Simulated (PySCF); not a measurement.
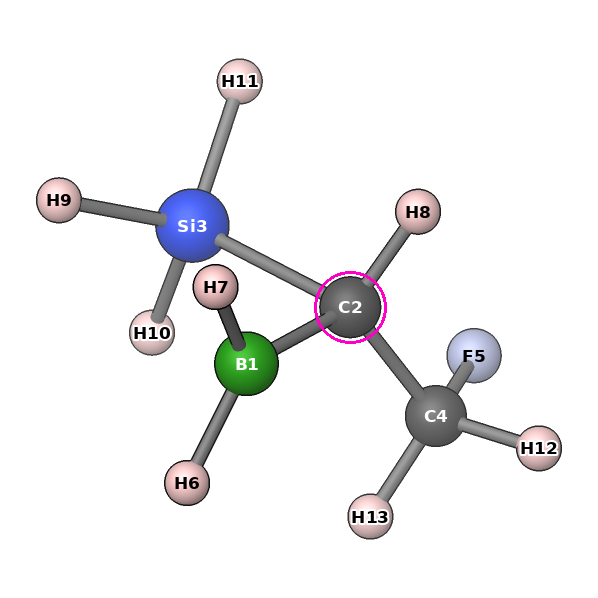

Depth is shown by fading: the farther an atom, the more it takes the colour of the background. Circles mark the stereogenic atoms. Computed geometry: PBE0-D3(BJ)/def2-SVP optimisation. No frequency run is at hand to confirm it as a minimum.

> What are the Cahn–Ingold–Prelog descriptors?

C2: S (priorities Si3 > C4 > B1 > H8).

> Give a SMILES with the stereochemistry.

B[C@H]([SiH3])CF

Cost: the PBE0-D3(BJ)/def2-SVP geometry optimisation behind this (13 atoms in its input) took 60 s of wall time on one thread of Arm Neoverse V1, with a peak memory of 0.49 GiB. The host was shared with other jobs.
